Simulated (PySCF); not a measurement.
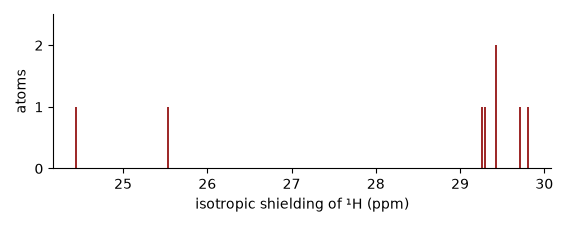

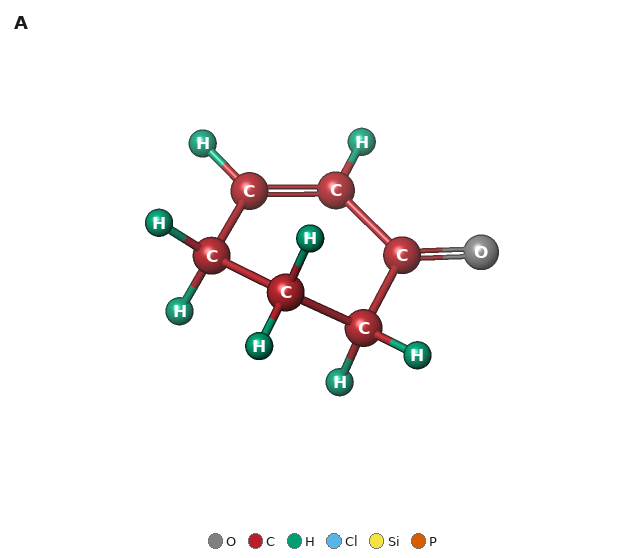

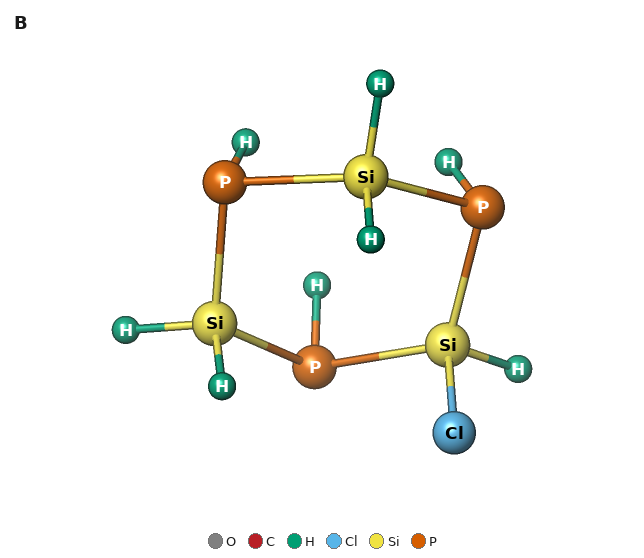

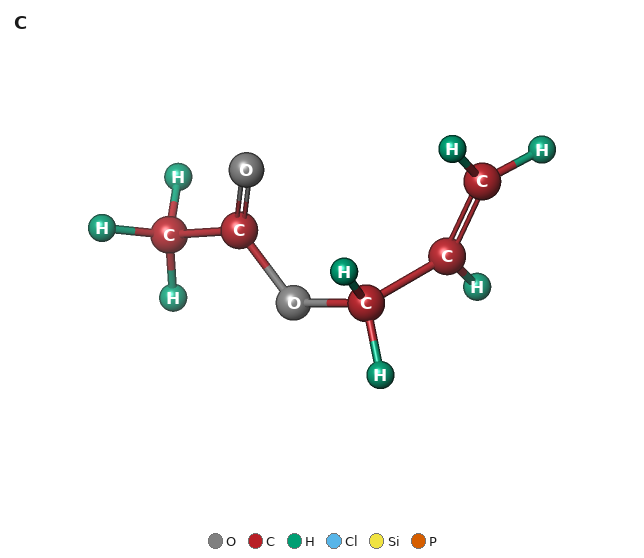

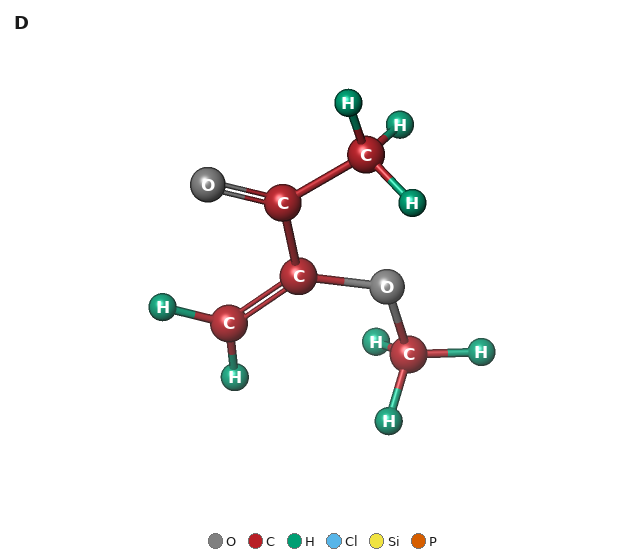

The sticks are computed shieldings of one of the molecules, for one fixed geometry (GFN2-xTB) with near-equal lines merged to their mean. Low shielding means a high chemical shift. Method: GIAO PBE0/pcSseg-1 NMR shielding, non-relativistic, gas phase (PySCF 2.14.0).

Match the spectrum to a structure.

A, `O=C1C=CCCC1`. Its 8 H atoms give lines at 24.44, 25.53, 29.26, 29.30, 29.43 (2 atoms), 29.71, 29.81 ppm.

The geometry is semi-empirical. Around P, Si such bond lengths and angles can be off by a tenth of an ångström or more and by several degrees, and values that hang on the shape move with them.

Run times: 4 timed runs behind this (PBE0/pcSseg-1 NMR shielding; inputs of 15 atoms) took 16 to 45 s of wall time each, on one thread (processor not recorded).
